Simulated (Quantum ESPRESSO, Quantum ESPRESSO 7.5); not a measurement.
# IrAl(110), 4 layers against a metal electrode, stepped through the charge of the slab

Aim: how the results for IrAl(110), 4 layers against a metal electrode change with the charge of the slab.

Method: plane-wave DFT, PBE, GBRV ultrasoft pseudopotentials, in Quantum ESPRESSO 7.5.

The structure was built from a prototype and need not be the compound's stable phase.

## 1. Starting point

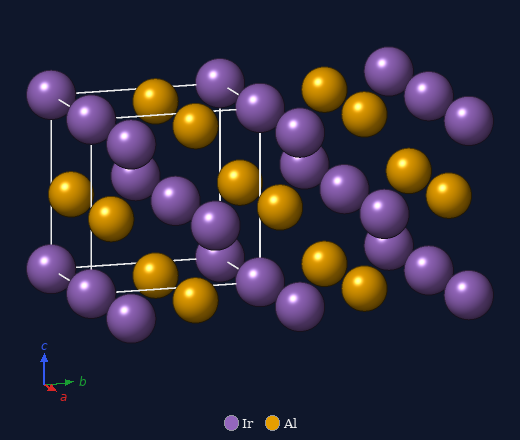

The cell as given, from the side, with the c axis up (iridium purple, aluminium orange). 2×2×1 cells are drawn. Some periodic images of atoms are drawn too.

Set-up: The slab is relaxed neutral, then held. ESM with bc3: vacuum below and a metal electrode about 6 Å above the top atoms. Cold smearing of 0.02 Ry. Charges are set per cell from the starting area. The slabs take the lattice constants of the bulk relaxed by the same program.

Members 2, 3, 4.5, 6, 7 and 8 took the same steps and show in the table alone.

## 2. Relaxing cell and ions of the reference

The bulk crystal is relaxed in cell and atoms; the members are built on its lattice constants.

Input file ref.vc.in:

```
&control
  prefix = 'ref.vc'
  outdir = './out'
  pseudo_dir = './pseudo'
  nstep = 40
  forc_conv_thr = 0.0003
  calculation = 'vc-relax'
/
&system
  ibrav = 0
  nat = 4
  ntyp = 2
  ecutwfc = 50
  ecutrho = 250
  occupations = 'smearing'
  smearing = 'mv'
  degauss = 0.02
/
&electrons
  conv_thr = 1e-09
  mixing_beta = 0.4
  electron_maxstep = 120
/
&ions
/
&cell
  press_conv_thr = 0.3
/
ATOMIC_SPECIES
  Ir  192.2170  ir_pbe_v1.2.uspp.F.UPF
  Al  26.9815  al_pbe_v1.uspp.F.UPF
CELL_PARAMETERS angstrom
  3.02000000000000 0.00000000000000 0.00000000000000
  0.00000000000000 4.27092495836675 0.00000000000000
  0.00000000000000 0.00000000000000 4.27092495836675
ATOMIC_POSITIONS crystal
  Ir  0.000000000000 0.000000000000 0.000000000000
  Al  0.500000000000 0.500000000000 0.000000000000
  Ir  0.000000000000 0.500000000000 0.500000000000
  Al  0.500000000000 0.000000000000 0.500000000000
K_POINTS automatic
  14 10 10 0 0 0
```

Launch:

```bash
OMP_NUM_THREADS=1 mpirun -n 4 pw.x -nk 4 -in ref.vc.in > ref.vc.out
```

The log of the run:

```text
Program PWSCF v.7.5 starts
[citation notice left out]

     Parallel version (MPI & OpenMP), running on       4 processor cores
     Number of MPI processes:                 4
     Threads/MPI process:                     1

     MPI processes distributed on     1 nodes
[...]
Current dimensions of program PWSCF are:
     Max number of different atomic species (ntypx) = 10
     Max number of k-points (npk) =  40000
     Max angular momentum in pseudopotentials (lmaxx) =  4
     Found identity + (  0.0000 -0.5000 -0.5000) symmetry
     This is a supercell, fractional translations are disabled
     Message from routine setup:
     using ibrav=0 with symmetry is DISCOURAGED, use correct ibrav instead

     K-points division:     npool     =       4
     Subspace diagonalization in iterative solution of the eigenvalue problem:
     a serial algorithm will be used

     G-vector sticks info
     --------------------
     sticks:   dense  smooth     PW     G-vecs:    dense   smooth      PW
     Sum         921     733    227                24941    17697    3019

     Using Slab Decomposition

     bravais-lattice index     =            0
     lattice parameter (alat)  =       5.7070  a.u.
     unit-cell volume          =     371.7470 (a.u.)^3
     number of atoms/cell      =            4
     number of atomic types    =            2
     number of electrons       =        36.00
     number of Kohn-Sham states=           22
     kinetic-energy cutoff     =      50.0000  Ry
     charge density cutoff     =     250.0000  Ry
     scf convergence threshold =      1.0E-09
     mixing beta               =       0.4000
     number of iterations used =            8  plain     mixing
     energy convergence thresh.=      1.0E-04
     force convergence thresh. =      3.0E-04
     press convergence thresh. =      3.0E-01
     Exchange-correlation= SLA  PW   PBE  PBE
                           (   1   4   3   4   0   0   0)
     nstep                     =           40

     celldm(1)=   5.706973  celldm(2)=   0.000000  celldm(3)=   0.000000
     celldm(4)=   0.000000  celldm(5)=   0.000000  celldm(6)=   0.000000

     crystal axes: (cart. coord. in units of alat)
               a(1) = (   1.000000   0.000000   0.000000 )
               a(2) = (   0.000000   1.414214   0.000000 )
               a(3) = (   0.000000   0.000000   1.414214 )

     reciprocal axes: (cart. coord. in units 2 pi/alat)
               b(1) = (  1.000000  0.000000  0.000000 )
               b(2) = (  0.000000  0.707107  0.000000 )
               b(3) = (  0.000000  0.000000  0.707107 )

     PseudoPot. # 1 for Ir read from file:
     ./pseudo/ir_pbe_v1.2.uspp.F.UPF
     Pseudo is Ultrasoft + core correction, Zval = 15.0
     Generated by new atomic code, or converted to UPF format
     Using radial grid of  983 points,  7 beta functions with:
                l(1) =   0
                l(2) =   0
                l(3) =   1
                l(4) =   1
                l(5) =   1
                l(6) =   2
                l(7) =   2
     Q(r) pseudized with  8 coefficients,  rinner =    1.400   1.400   1.400
                                                       1.400   1.400

     PseudoPot. # 2 for Al read from file:
     ./pseudo/al_pbe_v1.uspp.F.UPF
     Pseudo is Ultrasoft + core correction, Zval =  3.0
     Generated by new atomic code, or converted to UPF format
     Using radial grid of  893 points,  3 beta functions with:
                l(1) =   0
                l(2) =   1
                l(3) =   2
     Q(r) pseudized with  8 coefficients,  rinner =    0.900   0.900   0.900
                                                       0.900   0.900

     atomic species   valence    mass     pseudopotential
     Ir               15.00   192.21700     Ir( 1.00)
     Al                3.00    26.98150     Al( 1.00)

     16 Sym. Ops., with inversion, found

   Cartesian axes

     site n.     atom                  positions (alat units)
         1        Ir     tau(   1) = (   0.0000000   0.0000000   0.0000000  )
         2        Al     tau(   2) = (   0.5000000   0.7071068   0.0000000  )
         3        Ir     tau(   3) = (   0.0000000   0.7071068   0.7071068  )
         4        Al     tau(   4) = (   0.5000000   0.0000000   0.7071068  )

     number of k points=   168  Marzari-Vanderbilt smearing, width (Ry)=  0.0200

     Number of k-points >= 100: set verbosity='high' to print them.

     Dense  grid:    24941 G-vectors     FFT dimensions: (  30,  45,  45)

     Smooth grid:    17697 G-vectors     FFT dimensions: (  25,  40,  40)

     Estimated max dynamical RAM per process >      81.06 MB

     Estimated total dynamical RAM >     305.96 MB

     Initial potential from superposition of free atoms

     starting charge      34.9950, renormalised to      36.0000

     negative rho (up, down):  7.460E-01 0.000E+00
     Starting wfcs are   32 randomized atomic wfcs

     total cpu time spent up to now is        2.2 secs

     per-process dynamical memory:    61.9 Mb

     Self-consistent Calculation

     iteration #  1     ecut=    50.00 Ry     beta= 0.40
     Davidson diagonalization with overlap
     ethr =  1.00E-02,  avg # of iterations =  2.4

     negative rho (up, down):  6.539E-01 0.000E+00

     total cpu time spent up to now is        4.4 secs

     total energy              =    -376.35771038 Ry
     estimated scf accuracy    <       3.25854489 Ry

     iteration #  2     ecut=    50.00 Ry     beta= 0.40
[...]
negative rho (up, down):  6.608E-01 0.000E+00

[...]
total energy              =    -377.20549495 Ry
     estimated scf accuracy    <       0.31240703 Ry

     iteration #  3     ecut=    50.00 Ry     beta= 0.40
[...]
negative rho (up, down):  6.434E-01 0.000E+00

[...]
total energy              =    -377.24367460 Ry
     estimated scf accuracy    <       0.01830435 Ry

     iteration #  4     ecut=    50.00 Ry     beta= 0.40
[...]
negative rho (up, down):  6.442E-01 0.000E+00

[...]
total energy              =    -377.24476294 Ry
     estimated scf accuracy    <       0.01471753 Ry

     iteration #  5     ecut=    50.00 Ry     beta= 0.40
[...]
negative rho (up, down):  6.450E-01 0.000E+00

[...]
total energy              =    -377.24738470 Ry
     estimated scf accuracy    <       0.00002571 Ry

     iteration #  6     ecut=    50.00 Ry     beta= 0.40
[...]
new trust radius        =       0.0008745501 bohr
     new conv_thr            =            1.0E-11 Ry

     new unit-cell volume =    370.26287 a.u.^3 (    54.86730 Ang^3 )
     density =     13.26793 g/cm^3

CELL_PARAMETERS (angstrom)
   3.015517610   0.000000000   0.000000000
   0.000000000   4.265557965   0.000000000
   0.000000000   0.000000000   4.265557965

ATOMIC_POSITIONS (crystal)
Ir               0.0000000000        0.0000000000        0.0000000000
Al               0.5000000000        0.5000000000        0.0000000000
Ir               0.0000000000        0.5000000000        0.5000000000
Al               0.5000000000        0.0000000000        0.5000000000

[...]
NEW-OLD atomic charge density approx. for the potential
     New effective cutoffs (rho, wfc):  250.44   50.14

     negative rho (up, down):  6.450E-01 0.000E+00

     total cpu time spent up to now is       42.7 secs

     per-process dynamical memory:    93.0 Mb

     Self-consistent Calculation

     iteration #  1     ecut=    50.00 Ry     beta= 0.40
     Davidson diagonalization with overlap
     ethr =  1.00E-06,  avg # of iterations =  2.0

     Threshold (ethr) on eigenvalues was too large:
     Diagonalizing with lowered threshold

     Davidson diagonalization with overlap
     ethr =  3.10E-10,  avg # of iterations =  2.5

     negative rho (up, down):  6.450E-01 0.000E+00

     total cpu time spent up to now is       46.9 secs

     total energy              =    -377.24746648 Ry
     estimated scf accuracy    <       0.00000009 Ry

[...]
iteration #  6     ecut=    50.00 Ry     beta= 0.40
[...]
negative rho (up, down):  6.450E-01 0.000E+00

[...]
End of self-consistent calculation

     Number of k-points >= 100: set verbosity='high' to print the bands.

     the Fermi energy is    18.0148 ev

!    total energy              =    -377.24746648 Ry
     estimated scf accuracy    <          9.3E-12 Ry
     smearing contrib. (-TS)   =      -0.00105252 Ry
     internal energy E=F+TS    =    -377.24641397 Ry

     The total energy is F=E-TS. E is the sum of the following terms:
     one-electron contribution =     -70.21334004 Ry
     hartree contribution      =      61.05730195 Ry
     xc contribution           =    -109.78040196 Ry
     ewald contribution        =    -258.30997392 Ry

     convergence has been achieved in   6 iterations

     negative rho (up, down):  6.450E-01 0.000E+00

     Forces acting on atoms (cartesian axes, Ry/au):

     atom    1 type  1   force =     0.00000000    0.00000000    0.00000000
     atom    2 type  2   force =     0.00000000    0.00000000    0.00000000
     atom    3 type  1   force =     0.00000000    0.00000000    0.00000000
     atom    4 type  2   force =     0.00000000    0.00000000    0.00000000

     Total force =     0.000000     Total SCF correction =     0.000000

     Computing stress (Cartesian axis) and pressure

     negative rho (up, down):  6.450E-01 0.000E+00
          total   stress  (Ry/bohr**3)                   (kbar)     P=        0.03
  -0.00000213   0.00000000   0.00000000           -0.31        0.00        0.00
   0.00000000   0.00000140   0.00000000            0.00        0.21        0.00
   0.00000000   0.00000000   0.00000140            0.00        0.00        0.21

     Energy error            =      1.1E-06 Ry
     Gradient error          =      0.0E+00 Ry/Bohr
     Cell gradient error     =      3.1E-01 kbar

     number of scf cycles    =   3
     number of bfgs steps    =   2

     enthalpy           old  =    -377.2474653676 Ry
     enthalpy           new  =    -377.2474664847 Ry

     CASE: enthalpy          _new < enthalpy          _old

     new trust radius        =       0.0002065623 bohr
     new conv_thr            =            1.0E-11 Ry

     new unit-cell volume =    370.27538 a.u.^3 (    54.86915 Ang^3 )
     density =     13.26748 g/cm^3

CELL_PARAMETERS (angstrom)
   3.015355754   0.000000000   0.000000000
   0.000000000   4.265744510   0.000000000
   0.000000000   0.000000000   4.265744510

ATOMIC_POSITIONS (crystal)
Ir               0.0000000000        0.0000000000        0.0000000000
Al               0.5000000000        0.5000000000        0.0000000000
Ir               0.0000000000        0.5000000000        0.5000000000
Al               0.5000000000        0.0000000000        0.5000000000

[...]
NEW-OLD atomic charge density approx. for the potential
     New effective cutoffs (rho, wfc):  250.46   50.15

     negative rho (up, down):  6.450E-01 0.000E+00

     total cpu time spent up to now is       57.2 secs

     per-process dynamical memory:    93.0 Mb

[...]
!    total energy              =    -377.24746656 Ry
[...]
Total force =     0.000000     Total SCF correction =     0.000000
[...]
number of bfgs steps    =   3
[...]
new trust radius        =       0.0002272346 bohr
[...]
!    total energy              =    -377.24746661 Ry
[...]
Total force =     0.000000     Total SCF correction =     0.000000
[...]
Self-consistent Calculation

     iteration #  1     ecut=    50.00 Ry     beta= 0.40
     Davidson diagonalization with overlap
     c_bands:  1 eigenvalues not converged
     c_bands:  1 eigenvalues not converged
     c_bands:  1 eigenvalues not converged
     c_bands:  1 eigenvalues not converged
     ethr =  1.00E-06,  avg # of iterations = 13.9

     negative rho (up, down):  6.512E-01 0.000E+00

     total cpu time spent up to now is       89.5 secs

     total energy              =    -376.23274517 Ry
     estimated scf accuracy    <       3.50301877 Ry

[...]
iteration # 12     ecut=    50.00 Ry     beta= 0.40
[...]
negative rho (up, down):  6.450E-01 0.000E+00

[...]
End of self-consistent calculation

     Number of k-points >= 100: set verbosity='high' to print the bands.

     the Fermi energy is    18.0140 ev

!    total energy              =    -377.24743561 Ry
     estimated scf accuracy    <          8.7E-12 Ry
     smearing contrib. (-TS)   =      -0.00105284 Ry
     internal energy E=F+TS    =    -377.24638277 Ry

     The total energy is F=E-TS. E is the sum of the following terms:
     one-electron contribution =     -70.21775274 Ry
     hartree contribution      =      61.05860908 Ry
     xc contribution           =    -109.78024768 Ry
     ewald contribution        =    -258.30699143 Ry

     convergence has been achieved in  12 iterations

     negative rho (up, down):  6.450E-01 0.000E+00

     Forces acting on atoms (cartesian axes, Ry/au):

     atom    1 type  1   force =     0.00000000    0.00000000    0.00000000
     atom    2 type  2   force =     0.00000000    0.00000000    0.00000000
     atom    3 type  1   force =     0.00000000    0.00000000    0.00000000
     atom    4 type  2   force =     0.00000000    0.00000000    0.00000000

     Total force =     0.000000     Total SCF correction =     0.000000

     Computing stress (Cartesian axis) and pressure

     negative rho (up, down):  6.450E-01 0.000E+00
          total   stress  (Ry/bohr**3)                   (kbar)     P=        0.01
  -0.00000119   0.00000000   0.00000000           -0.17        0.00        0.00
   0.00000000   0.00000075   0.00000000            0.00        0.11        0.00
   0.00000000   0.00000000   0.00000075            0.00        0.00        0.11

[...]
=------------------------------------------------------------------------------=
   JOB DONE.
=------------------------------------------------------------------------------=
```

Elapsed: 1.9 min, on 4 MPI ranks of Intel Xeon Platinum 8488C (Sapphire Rapids), shared host; peak memory 0.51 GiB; 7.6 min of CPU time.

Step by step:

| step | energy less that of the first step (eV) | largest force (eV/Å) | volume (Å³) |
| --- | --- | --- | --- |
| 1 | 0.0000 | 0.0000 | 55.09 |
| 2 | -0.0006 | 0.0000 | 54.84 |
| 3 | -0.0006 | 0.0000 | 54.87 |
| 4 | -0.0006 | 0.0000 | 54.87 |
| 5 | -0.0006 | 0.0000 | 54.87 |
| 6 | -0.0002 | 0.0000 | 54.87 |

| cell as run | before | after | change |
| --- | --- | --- | --- |
| a (Å) | 3.020 | 3.015 | -0.2 % |
| b (Å) | 4.271 | 4.266 | -0.1 % |
| c (Å) | 4.271 | 4.266 | -0.1 % |
| volume (Å³/atom) | 13.77 | 13.72 | -0.4 % |

Final coordinates:

```xyz
4
Lattice="3.0152 0.0000 0.0000 0.0000 4.2659 0.0000 0.0000 0.0000 4.2659" Properties=species:S:1:pos:R:3 pbc="T T T"
Ir    0.0000    0.0000    0.0000
Al    1.5076    2.1329    0.0000
Ir    0.0000    2.1329    2.1329
Al    1.5076    0.0000    2.1329
```

 The last row is no step: it is a fresh SCF in the final cell with a new plane-wave basis, +0 meV from the row before.

Numbers from this step:

* free energy: -5132.7128 eV
* Fermi energy: 18.01 eV

[end of part 1 of 4]

[Logs are printed without paths, hosts, clocks, repeated set-up lines and the standing remarks that a program may print on its own settings, such as how far it seeks lower states.]

[Hosts, paths, dates, database ids (printed as entryN), source tags and the programs' standing remarks are cut or masked in the printed files.]

[Maps of the electrostatic potential energy from the unnamed code leave out the sawtooth potential of an applied field or a dipole correction, so their vacuum need not be flat; planar profiles and work functions include it.]
